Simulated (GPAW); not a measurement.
# Si K ELNES/XANES of YSi2 (P6/mmm) from DFT, part 2 of 3

Aim: the near-edge shape at the Si K edge of YSi2 (P6/mmm), and what the core hole does to it.

GPAW 26.7.0; X-ray absorption from dipole matrix elements to empty bands, plane-wave PAW LDA.

So far. Step 2 (Ground state of the crystal): The mesh shows no gap, so the system is treated as a metal and the core electron is put at the Fermi level (neutral cell). Step 3 (Spectrum without a core hole, Si atom 2): Main maxima below 24 eV (height): 0.5 eV (0.58), 2.1 eV (0.71), 6.6 eV (1.44), 10.5 eV (1.24) and 16.0 eV (0.98). A K edge sees empty p states on the absorber.

## 5. Spectrum with XCH, Si atom 2

The holes are 6.7 Å apart. In GPAW the data set carries the hole's charge, so charge=0 means a charged cell and charge=-1 a neutral one. The excited electron is kept in the cell, where it fills the lowest empty states and screens the hole. After the field has converged, empty bands are computed with the density fixed and the dipole matrix elements are summed.

Input file xas.py:

```python
import numpy as np
from ase import Atoms
from ase.parallel import parprint, paropen
from gpaw import GPAW, PW, FermiDirac, Mixer, MixerDif, setup_paths
from gpaw.test import gen
setup_paths.insert(0, '.')
gen('Si', name='fch1s', xcname='LDA', corehole=(1, 0, 1), write_xml=True)
from gpaw.mpi import world
world.barrier()

atoms = Atoms('Y6Si12',
    cell=[[5.775, -3.3341978, 0],
     [-5.775, -3.3341978, 0],
     [0, 0, -8.28]],
    scaled_positions=[[0, 0, 0],
     [0.66666667, 0.33333333, 0],
     [0, 0, 0.5],
     [0.33333333, 0.66666667, 0],
     [0.66666667, 0.33333333, 0.5],
     [0.33333333, 0.66666667, 0.5],
     [0, 0.66666667, 0.75],
     [0.66666667, 0, 0.75],
     [0, 0.66666667, 0.25],
     [0.33333333, 0.33333333, 0.75],
     [0.66666667, 0, 0.25],
     [0.33333333, 0.33333333, 0.25],
     [0.66666667, 0.66666667, 0.75],
     [0.33333333, 0, 0.75],
     [0.66666667, 0.66666667, 0.25],
     [0, 0.33333333, 0.75],
     [0.33333333, 0, 0.25],
     [0, 0.33333333, 0.25]],
    pbc=True)
atoms.calc = calc = GPAW(legacy_gpaw=True, mode=PW(430, force_complex_dtype=True), xc='LDA', setups={6: 'fch1s'},
    kpts={'size': (4, 4, 3), 'gamma': True}, occupations=FermiDirac(0.1),
    charge=-1, mixer=Mixer(0.1, 5, 50), maxiter=150,
    convergence={'density': 0.0001, 'eigenstates': 1e-6}, txt='scf.txt')
energy = atoms.get_potential_energy() + calc.get_reference_energy()
ef = calc.get_fermi_level()
out = dict(energy=energy, fermi=ef, forces=atoms.get_forces().tolist())
parprint(f'all-electron energy {energy:.4f} eV, Fermi level {ef:.4f} eV')
ev = np.array([[calc.get_eigenvalues(k, s) for k in range(len(calc.get_ibz_k_points()))] for s in range(calc.get_number_of_spins())])
out['homo'], out['lumo'], out['counts'] = ev[ev < ef].max(), ev[ev > ef].min(), sorted(set((ev < ef).sum((0, 2)).tolist()))
out['filled'] = (ev[:, 0] < ef).sum(1).tolist()

from ase.units import Ha
from gpaw.xas import dipole_matrix_elements
nb = int(calc.get_number_of_electrons() / 2) + 222
top, nb = nb, nb + 8 + nb // 12
nscf = calc.fixed_density(kpts={'size': (5, 5, 4), 'gamma': True}, nbands=nb,
    convergence={'bands': top, 'eigenstates': 5e-3}, maxiter=60, txt='nscf.txt')
cell = atoms.cell.array
ops = [cell.T @ U.T @ np.linalg.inv(cell.T) for U in nscf.wfs.kd.symmetry.op_scc]
E = np.arange(-6, 34, 0.1)
fwhm = np.interp(E, [4, 25], [0.9, 3.5])
Y, X, zero, highest = 0, 0, 1e9, 1e9
for spin in range(nscf.get_number_of_spins()):
    wfs = nscf.wfs
    mine = wfs.bd.get_slice()  # this rank's bands
    A = dipole_matrix_elements(wfs.setups[6])
    eps = np.zeros((wfs.kd.nibzkpts, nb))
    d = np.zeros((3, A.shape[1], wfs.kd.nibzkpts, nb), complex)
    for kpt in wfs.kpt_u:
        if kpt.s == spin and 6 in kpt.P_ani:
            eps[kpt.k, mine] = kpt.eps_n * Ha
            d[:, :, kpt.k, mine] = (kpt.weight * wfs.nspins / 2) ** 0.5 * np.inner(A, kpt.P_ani[6])
    world.sum(eps)
    world.sum(d)
    T = np.einsum('amkn,bmkn->abkn', d, d.conj()).real
    T = sum(np.einsum('ai,ijkn,bj->abkn', R, T, R) for R in ops) / len(ops)
    empty = eps > ef
    zero, highest = min(zero, eps[empty].min()), min(highest, eps[:, top - 1].min())
    lines = [(eps, T, empty)] if spin == 0 else lines + [(eps, T, empty)]
for eps, T, empty in lines:
    f = np.einsum('aakn->akn', T).reshape(3, -1)
    x = eps.ravel() - zero
    w = np.interp(x, E, fwhm) / 2.35482
    g = np.exp(-0.5 * ((E[:, None] - x) / w) ** 2) / (w * (2 * np.pi) ** 0.5)
    Y = Y + (f * empty.ravel()) @ g.T
    X = X + (f * ~empty.ravel()) @ g.T
out.update(E=E.round(2).tolist(), xas=Y.tolist(), xes=X.tolist(), zero=zero, valid=highest - zero, nk=len(eps), nb=nb)
for i in range(0, len(E), 10):
    parprint(f'{E[i]:7.2f}', *(f'{v:10.3e}' for v in Y[:, i]))
import json
with paropen('out.json', 'w') as f:
    json.dump(out, f)
```

Run with:

```bash
OMP_NUM_THREADS=1 mpirun -n 4 gpaw python xas.py
```

Numbers of over 12 decimals in the logs are rounded to 6 here.

Log:

```text
Input parameters:
  charge: -1
  convergence: {density: 0.0001,
                eigenstates: 1e-06}
  kpts: {gamma: True,
         size: (4, 4, 3)}
  maxiter: 150
  mixer: {backend: pulay,
          beta: 0.1,
          method: separate,
          nmaxold: 5,
          weight: 50}
  mode: {ecut: 430.0,
         force_complex_dtype: True,
         name: pw}
  occupations: {fixmagmom: False,
                name: fermi-dirac,
                width: 0.1}
  setups: {6: fch1s}

Initialize ...

[... PAW data sets ...]

Reference energy: -644378.285258  # eV

Spin-paired calculation

[... convergence settings ...]
Symmetries present (total): 1
  [... symmetry matrices ...]

48 k-points: 4 x 4 x 3 Monkhorst-Pack grid + [1/8,1/8,0.000000]
26 k-points in the irreducible part of the Brillouin zone
       k-points in crystal coordinates                weights
   0:     0.00000000    0.00000000    0.00000000          1/48
   1:     0.00000000    0.00000000    0.33333333          2/48
   2:     0.00000000    0.25000000   -0.33333333          2/48
   3:     0.00000000    0.25000000    0.00000000          2/48
   4:     0.00000000    0.25000000    0.33333333          2/48
   5:     0.00000000    0.50000000    0.00000000          1/48
   6:     0.00000000    0.50000000    0.33333333          2/48
   7:     0.25000000   -0.25000000   -0.33333333          2/48
   8:     0.25000000   -0.25000000    0.00000000          2/48
   9:     0.25000000   -0.25000000    0.33333333          2/48
          ...
  25:     0.50000000    0.50000000    0.33333333          2/48

Wave functions: Plane wave expansion
  Cutoff energy: 430.000 eV
  Number of coefficients (min, max): 6423, 6508
  Pulay-stress correction: 0.000000 eV/Ang^3 (de/decut=0.000000)
  Using FFTW library
  Wavefunction extrapolation:
    Improved wavefunction reuse through dual PAW basis

Occupation numbers: Fermi-Dirac:
  width: 0.1000  # eV

Eigensolver
   Davidson(niter=2)

Densities:
  Coarse grid: 32*32*40 grid
  Fine grid: 64*64*80 grid
  Total Charge: 0.000000

Density mixing:
  Method: separate
  Backend: pulay
  Linear mixing parameter: 0.1
  old densities: 5
  Width of damping distribution: 1.1
  Damping of long wavelength oscillations: 50

[... Hamiltonian set-up ...]
Number of atoms: 18
Number of atomic orbitals: 126
Number of bands in calculation: 73
Number of valence electrons: 115
Bands to converge: occupied

... initialized

Initializing position-dependent things.

Density initialized from atomic densities
Creating initial wave functions:
  73 bands from LCAO basis set

                   Y

             Y        Y
              Si       Si
        Si        Si        Si
                 SiY

             Y        Y
              Si       Si
        Si        Si        Si
                 Si

Atomic positions and initial magnetic moments

Positions:
   0 Y      0.000000    0.000000    0.000000    ( 0.0000,  0.0000,  0.0000)
   1 Y      1.925000   -3.334198    0.000000    ( 0.0000,  0.0000,  0.0000)
   2 Y      0.000000    0.000000   -4.140000    ( 0.0000,  0.0000,  0.0000)
   3 Y     -1.925000   -3.334198    0.000000    ( 0.0000,  0.0000,  0.0000)
   4 Y      1.925000   -3.334198   -4.140000    ( 0.0000,  0.0000,  0.0000)
   5 Y     -1.925000   -3.334198   -4.140000    ( 0.0000,  0.0000,  0.0000)
   6 Si    -3.850000   -2.222799   -6.210000    ( 0.0000,  0.0000,  0.0000)
[...]
15 Si    -1.925000   -1.111399   -6.210000    ( 0.0000,  0.0000,  0.0000)
  16 Si     1.925000   -1.111399   -2.070000    ( 0.0000,  0.0000,  0.0000)
  17 Si    -1.925000   -1.111399   -2.070000    ( 0.0000,  0.0000,  0.0000)

Unit cell:
           periodic     x           y           z      points  spacing
  1. axis:    yes    5.775000   -3.334198    0.000000    32     0.1805
  2. axis:    yes   -5.775000   -3.334198    0.000000    32     0.1805
  3. axis:    yes    0.000000    0.000000   -8.280000    40     0.2070

  Lengths:   6.668396   6.668396   8.280000
  Angles:   90.000000  90.000000 120.000000

Effective grid spacing dv^(1/3) = 0.1982

iter:   1  -131.838863
iter:   2  -124.919784   -0.66  -1.00
iter:   3  -123.643855   -1.19  -1.20
iter:   4  -123.146472   -1.27  -1.29
iter:   5  -123.156967   -1.44  -1.45
iter:   6  -123.097682   -1.95  -1.54
iter:   7  -123.227853   -2.06  -1.96
iter:   8  -123.089924   -2.48  -1.97
iter:   9  -123.089229   -3.52  -2.74
iter:  10  -123.087814c  -4.22  -2.79
iter:  11  -123.087609c  -4.41  -3.06
iter:  12  -123.087469c  -5.32  -3.28
iter:  13  -123.087231c  -5.23  -3.40
iter:  14  -123.087255c  -6.22c -3.64
iter:  15  -123.087241c  -6.73c -3.73
iter:  16  -123.087243c  -6.02c -3.81
iter:  17  -123.087250c  -7.34c -4.12c

Converged after 17 iterations.

Dipole moment: (-0.095196, -0.054961, -0.032028) |e|*Ang

Energy contributions relative to reference atoms: (reference = -644378.285258)

Kinetic:       +160.292722
Potential:     -121.571939
External:        +0.000000
XC:            -160.146158
Entropy (-ST):   -0.248093
Local:           -1.537829
SIC:             +0.000000
--------------------------
Free energy:   -123.211297
Extrapolated:  -123.087250

Showing only first 2 kpts
 Kpt  Band  Eigenvalues  Occupancy
  0    55      8.93273    1.96836
  0    56      9.94113    0.00518
  0    57      9.94113    0.00518
  0    58     10.03435    0.00204

  1    55      9.03636    1.91332
  1    56      9.50517    0.33770
  1    57      9.50517    0.33770
[...]
Fermi level: 9.34579

No gap
No difference between direct/indirect transitions

Forces in eV/Ang:
  0 Y     0.00431    0.00249    0.14372
  1 Y     0.00000   -0.00498    0.14373
  2 Y     0.00431    0.00249   -0.14372
  3 Y    -0.00431    0.00249    0.14373
  4 Y     0.00000   -0.00498   -0.14373
  5 Y    -0.00431    0.00249   -0.14373
  6 Si   -0.00000   -0.00000    0.00000
[...]
15 Si   -0.02777   -0.01604   -0.00000
 16 Si    0.00000   -0.07708    0.00000
 17 Si    0.06677    0.03855    0.00000
Scalar-relativistic atomic LDA calculation for Si (Silicon, Z=14)
Core hole in 1s state (1s occupation: 1.0)
450 radial gridpoints.
|------------------------------------------------|
|------------------------------------------------|
[... the atom generator's iteration count ...]

Energy contributions:
-------------------------
Kinetic:     +220.780583
XC:           -16.024777
Potential:   -425.439960
-------------------------
Total:       -220.684154

state      eigenvalue         ekin         rmax
-----------------------------------------------
1s^1.0 :   -70.908741    95.421565        0.072
2s^2.0 :    -6.456485    14.802915        0.434
2p^6.0 :    -4.992185    14.606350        0.356
3s^2.0 :    -0.832237     2.282916        1.576
3p^2.0 :    -0.531202     1.774628        1.742
-----------------------------------------------
(units: Bohr and Hartree)

Generating PAW setup
Kinetic energy of the core from tauc = 213.098295270902
Cutoffs:
rc(s)=2.000
rc(p)=2.000
rc(d)=2.000
rc(vbar)=1.800
rc(comp)=2.000
rc(nct)=2.000

Kinetic energy of the core states: 212.665494
Charge: 1.0
Core electrons: 9.0
Valence electrons: 4.0
Pseudo-core charge: 0.076274
Shape function alpha=2.500
Pseudo-electron charge 4.459138
state    eigenvalue         norm
--------------------------------
3s(2) :    -0.832237     1.189334
*s    :     0.167763
3p(2) :    -0.531202     1.002098
*p    :     0.468798
*d    :     0.000000
--------------------------------

Diagonalizing with gridspacing h=0.050

state   all-electron     PAW
-------------------------------
3s:      -0.832237    -0.832487
3p:      -0.531202    -0.531501
*d:                   -0.147046
*f:                   -0.019078
-------------------------------
all-electron energy -644501.3725 eV, Fermi level 9.3458 eV
[...]
31.00  2.989e-06  2.989e-06  3.596e-06
  32.00  2.860e-06  2.861e-06  3.443e-06
  33.00  2.711e-06  2.713e-06  3.495e-06
```

Run time: 12 min. Hardware: 4 MPI ranks of Arm Neoverse V1, shared host; peak memory 1.1 GiB; 49 min of CPU time.

The Si K spectrum, Si atom 2, excited-electron core hole (neutral cell) (energy from the lowest empty level; intensity scaled to a mean of 1 over the first 20 eV; polarised curves are means over the symmetry-equivalent atoms):

| E (eV) | isotropic | ε ⊥ c | ε ∥ c |
| --- | --- | --- | --- |
| -2.0 | 0.00 | 0.00 | 0.00 |
| -0.5 | 0.08 | 0.08 | 0.06 |
| 1.0 | 0.76 | 0.90 | 0.48 |
| 2.5 | 1.06 | 1.24 | 0.70 |
| 4.0 | 1.44 | 1.18 | 1.96 |
| 5.5 | 1.42 | 1.20 | 1.85 |
| 7.0 | 1.36 | 1.32 | 1.45 |
| 8.5 | 1.00 | 0.92 | 1.15 |
| 10.0 | 1.09 | 1.18 | 0.92 |
| 11.5 | 1.04 | 1.30 | 0.52 |
| 13.0 | 0.83 | 0.95 | 0.60 |
| 14.5 | 0.82 | 0.88 | 0.71 |
| 16.0 | 0.82 | 0.88 | 0.68 |
| 17.5 | 0.78 | 0.80 | 0.73 |
| 19.0 | 0.76 | 0.73 | 0.82 |
| 20.5 | 0.82 | 0.77 | 0.92 |
| 22.0 | 1.02 | 0.99 | 1.08 |
| 23.5 | 1.21 | 1.31 | 1.01 |
| 25.0 | 1.17 | 1.34 | 0.83 |
| 26.5 | 0.98 | 1.09 | 0.77 |
| 28.0 | 0.81 | 0.82 | 0.79 |
| 29.5 | 0.68 | 0.65 | 0.76 |

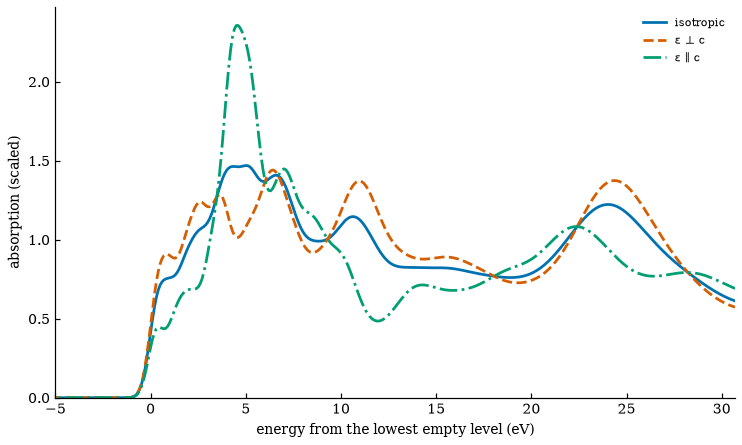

The Si K edge, Si atom 2, excited-electron core hole (neutral cell): main maxima at 5.0, 6.6 and 10.6 eV.

Main maxima below 24 eV (height): 5.0 eV (1.47), 6.6 eV (1.41) and 10.6 eV (1.15). 

The total-energy difference is 1843.29 eV. One term is added: -14.86 eV, since the hole is spin-paired here and a spin-polarised one costs that much less in the free atom (computed apart). The photon energy is then 1828.43 eV. The tabulated edge of the element is 1839 eV. The functional leaves an error in such absolute values: in the free atom LDA prices this hole 7.8 eV below PBE (computed apart), and PBE is itself good to a few eV.

## 6. Supercell without a hole, the energy reference

The cell and mesh change for the next run, so it gets a reference energy of its own.

Input file scf.py:

```python
import numpy as np
from ase import Atoms
from ase.parallel import parprint, paropen
from gpaw import GPAW, PW, FermiDirac, Mixer, MixerDif, setup_paths
from gpaw.test import gen
setup_paths.insert(0, '.')
gen('Si', name='nch1s', xcname='LDA', corehole=(1, 0, 0), write_xml=True)
from gpaw.mpi import world
world.barrier()

atoms = Atoms('Y3Si6',
    cell=[[-3.85, 0, -4.14],
     [1.925, 3.3341978, -4.14],
     [1.925, -3.3341978, -4.14]],
    scaled_positions=[[0, 0, 0],
     [0.33333333, 0.33333333, 0.33333333],
     [0.66666667, 0.66666667, 0.66666667],
     [0.5, 0.16666667, 0.83333333],
     [0.83333333, 0.5, 0.16666667],
     [0.16666667, 0.83333333, 0.5],
     [0.83333333, 0.16666667, 0.5],
     [0.16666667, 0.5, 0.83333333],
     [0.5, 0.83333333, 0.16666667]],
    pbc=True)
atoms.calc = calc = GPAW(legacy_gpaw=True, mode=PW(430, force_complex_dtype=True), xc='LDA', setups={3: 'nch1s'},
    kpts={'size': (4, 4, 4), 'gamma': True}, occupations=FermiDirac(0.1),
    charge=0, mixer=Mixer(0.1, 5, 50), maxiter=150,
    convergence={'density': 0.0001, 'eigenstates': 1e-6}, txt='scf.txt')
energy = atoms.get_potential_energy() + calc.get_reference_energy()
ef = calc.get_fermi_level()
out = dict(energy=energy, fermi=ef, forces=atoms.get_forces().tolist())
parprint(f'all-electron energy {energy:.4f} eV, Fermi level {ef:.4f} eV')
ev = np.array([[calc.get_eigenvalues(k, s) for k in range(len(calc.get_ibz_k_points()))] for s in range(calc.get_number_of_spins())])
out['homo'], out['lumo'], out['counts'] = ev[ev < ef].max(), ev[ev > ef].min(), sorted(set((ev < ef).sum((0, 2)).tolist()))
out['filled'] = (ev[:, 0] < ef).sum(1).tolist()
import json
with paropen('out.json', 'w') as f:
    json.dump(out, f)
```

Run with:

```bash
OMP_NUM_THREADS=1 mpirun -n 4 gpaw python scf.py
```

Log:

```text
Input parameters:
  convergence: {density: 0.0001,
                eigenstates: 1e-06}
  kpts: {gamma: True,
         size: (4, 4, 4)}
  maxiter: 150
  mixer: {backend: pulay,
          beta: 0.1,
          method: separate,
          nmaxold: 5,
          weight: 50}
  mode: {ecut: 430.0,
         force_complex_dtype: True,
         name: pw}
  occupations: {fixmagmom: False,
                name: fermi-dirac,
[...]
3s(2) :    -0.399754     1.114161
*s    :     0.600246
3p(2) :    -0.152955     1.005401
*p    :     0.847045
*d    :     0.000000
--------------------------------

Diagonalizing with gridspacing h=0.050

state   all-electron     PAW
-------------------------------
3s:      -0.399754    -0.399911
3p:      -0.152955    -0.153089
*d:                    0.032715
*f:                    0.069217
-------------------------------
all-electron energy -323172.2603 eV, Fermi level 9.2987 eV
[key lines of the parts left out:]
Converged after 12 iterations.
Dipole moment: (0.000000, -0.000000, 0.000000) |e|*Ang
Free energy:    -56.408477
Fermi level: 9.29865
```

Wall time 19 s (4 MPI ranks); peak memory 0.24 GiB; 74 s of CPU time.

Reference energy: -323172.260 eV with the cores included.

(Continued in part 3 of 3.)

[Banner, clock and machine lines of the logs are left out without a mark of their own.]

[Logs are printed without paths, hosts, clocks, repeated set-up lines and the standing remarks that a program may print on its own settings, such as how far it seeks lower states.]

[Hosts, paths, dates, database ids (printed as entryN), source tags and the programs' standing remarks are cut or masked in the printed files.]

[Lists of maxima count a maximum above −3 eV only where it reaches 4 % of the highest in the window and stands out from its surroundings by 2 % of it (1.5 % where it reaches 55 %); shoulders and weaker maxima are passed over, and of the rest the first, up to two pre-edge ones and the few strongest are named.]
